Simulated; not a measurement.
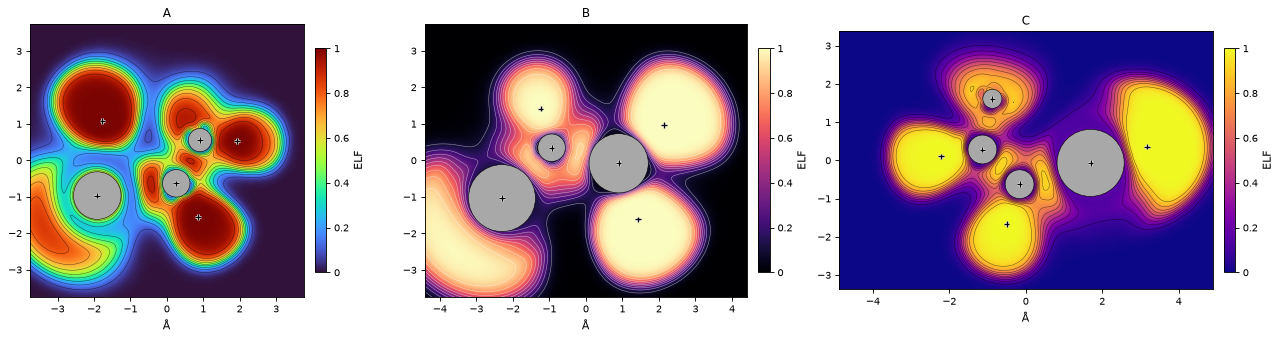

The electron localisation function of 3 systems, each on a plane through atoms (crosses mark nuclei in the plane; grey discs cover the cores).

These are results of isolated molecule in a Gaussian basis; Kohn-Sham density functional theory, functional PBE0, not measurements.

System 1: CH4AlNSn, the plane of atoms N3, C1 and Sn4. Geometry: PBE0-D3(BJ)/def2-SVP; core potentials replace the inner electrons of Sn.

```xyz
8

C     1.1509   -1.4572   -0.0266
Al    1.4485    0.1916    1.3144
N     0.8467   -1.5881    1.2865
Sn    0.8759    0.3151   -1.2929
H     1.1561   -2.4390    1.7534
H     1.6953   -2.2829   -0.5221
H     2.3457    0.7344    2.4900
H     0.1201    0.9300    0.5230
```

System 2: CH3AlGa (SMILES [AlH2][CH-][Ga]) (charge −1), the molecular plane. Geometry: BLYP-D3(BJ)/def2-SVPD.

| atom | x (Å) | y (Å) | z (Å) |
| --- | --- | --- | --- |
| C | 0.6196 | -0.3111 | 0.1083 |
| Al | -1.1841 | 0.0924 | -0.2618 |
| Ga | 2.0439 | 0.2332 | -1.0845 |
| H | 0.8601 | -0.8753 | 1.0384 |
| H | -2.4816 | -0.3008 | 0.6487 |
| H | -1.6281 | 0.9124 | -1.5946 |

System 3: C2H3FZn (SMILES F/C=[CH]\[ZnH]), the molecular plane. Geometry: B3LYP-D3(BJ)/def2-SVP.

```yaml
atoms:
  - { symbol: C, position_ang: [-0.7043, 0.4073, -2.1251] }
  - { symbol: C, position_ang: [-0.5921, -0.0891, -0.8967] }
  - { symbol: F, position_ang: [-1.3587, 1.5648, -2.3724] }
  - { symbol: Zn, position_ang: [-1.3768, 0.8457, 0.6115] }
  - { symbol: H, position_ang: [-0.3112, -0.0166, -3.0572] }
  - { symbol: H, position_ang: [-0.0392, -1.0325, -0.8256] }
  - { symbol: H, position_ang: [-1.9943, 1.5757, 1.8204] }
```

Match each panel to its system.

Panel A is system 1, CH4AlNSn: the plane holds C, N, Sn and H. C–N (1.35 Å): the ELF peaks at about 0.90 between the atoms; localised, covalent bonding. Panel B is system 2, CH3AlGa: the plane holds C, Al, Ga and H. C–Al (1.88 Å): the ELF peaks at about 0.90 between the atoms (a polar covalent bond). Panel C is system 3, C2H3FZn: the plane holds C, F, Zn and H. C–C (1.33 Å): the ELF peaks at about 0.90 between the atoms: a short, multiple covalent bond.

Time and hardware: 3 timed runs behind this (inputs of 6 to 8 atoms) took 9.9 to 31 s of wall time each, on 1 to 2 threads of AMD EPYC (Zen 3). Launch command of the longest: `dft run input.yaml --threads 1 --pin off --max-ram 2610MiB --events-out events.jsonl --progress --plain --runs-dir runs`. The hosts were shared, and the program was a development build.
